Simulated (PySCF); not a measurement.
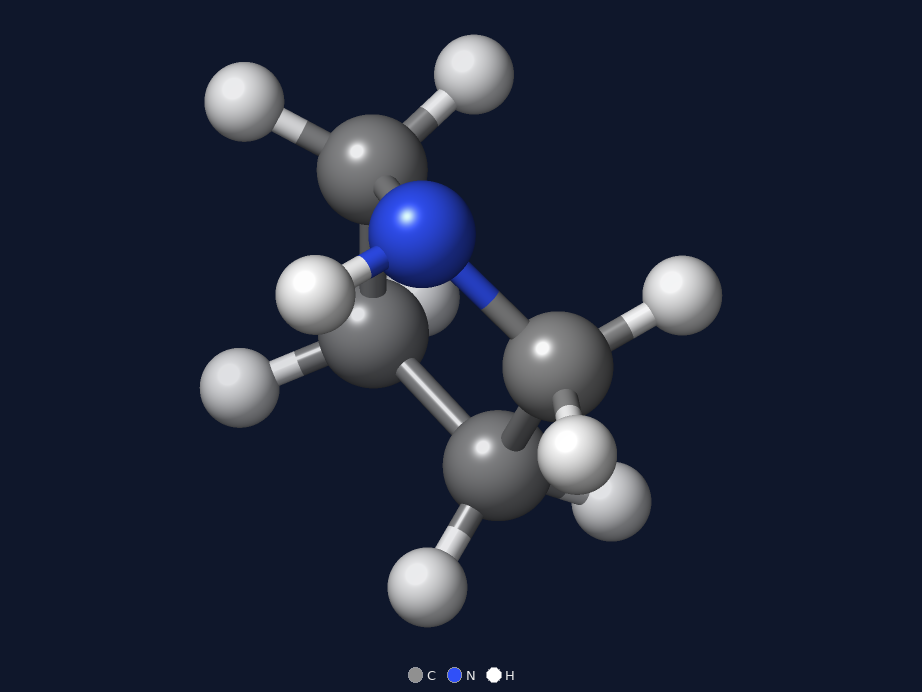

The geometry was computed by an optimisation with GFN2-xTB. No frequency run is at hand to confirm it as a minimum. Level of theory: B3LYP/pcJ-1, gas phase (PySCF 2.14.0).

Computed properties:

The species is C4H9N (`C1CCNC1`).
- dipole moment: 1.28 D
- HOMO energy (Kohn–Sham orbital): −6.24 eV
- LUMO energy (Kohn–Sham orbital): 0.93 eV
- HOMO–LUMO gap: 7.16 eV

Time and hardware: the B3LYP/pcJ-1 indirect spin-spin coupling run behind this (14 atoms in its input) took 31 s (wall time) on one thread (processor not recorded).
